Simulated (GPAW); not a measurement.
# Electron bands of GaP

A single layer of GaP with a hexagonal cell, 0.4 Å from its lowest to its highest nuclei; a = 3.850 Å in the plane. These bands were calculated in GPAW with the LDA functional (a plane-wave cutoff of 450 eV). Dots are the computed points. Zero is the top of the valence band.

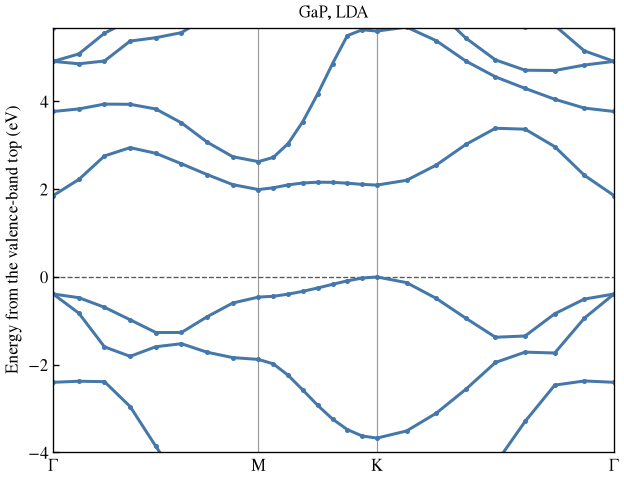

**Where on the path does the valence band peak?** At K.

**Where does the lowest empty state lie?** At Γ.

**Is the gap on this path direct, and how large is it?** Indirect, 1.85 eV; the smallest vertical gap is 2.09 eV.

Gaps from LDA tend to fall short of measured ones, often by a third or more.

Measured cost of this study's runs, whether or not they are used above (GPAW, LDA, GaP, 2 atoms, cutoff 450 eV), all on 4 MPI ranks of Arm Neoverse V2, shared host:

| run | k-mesh | wall time |
| --- | --- | --- |
| SCF | 9×9×1 | 3.9 s |
| bands | – | 4.9 s |

Each time is that of one step. Some steps read the files of earlier runs, which need not all be listed here.
